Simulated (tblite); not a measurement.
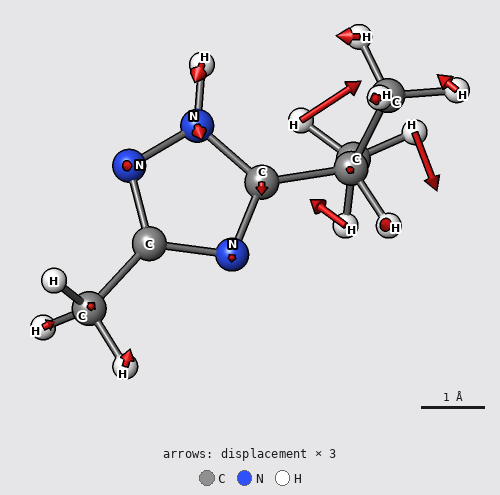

A relaxation of C₆H₁₁N₃. The starting structure is drawn; red arrows show the displacements, 3 times their true length. The two geometries are superimposed by the best rigid fit.

Style: ball-and-stick. Shown from a free direction.

These are results of GFN2-xTB geometry optimisation, gas phase in tblite, not measurements. 

> Atoms of which element are displaced furthest, and by how much?

Hydrogen: up to 0.40 Å, against 0.11 Å for nitrogen.

> What did the optimiser do to the structure, and how much energy did it gain?

The atom that moves furthest after the best rigid fit is an H atom (0.40 Å). Largest moves by element: H 0.40 Å, N 0.11 Å, C 0.08 Å. Some distances before and after: C–C 1.483 → 1.530 Å, C–H 1.128 → 1.086 Å, C–C 1.520 → 1.482 Å, H–N 1.042 → 1.007 Å. Bond angles that change, for instance: N–N–H 128.3° → 120.2°, C–C–H 103.9° → 110.4°, C–N–N 110.0° → 103.8°. After 59 geometry steps the energy has fallen by 63.5 kJ/mol. The run took 0.32 s on 1 thread of Arm Neoverse V2, with other jobs on the host.
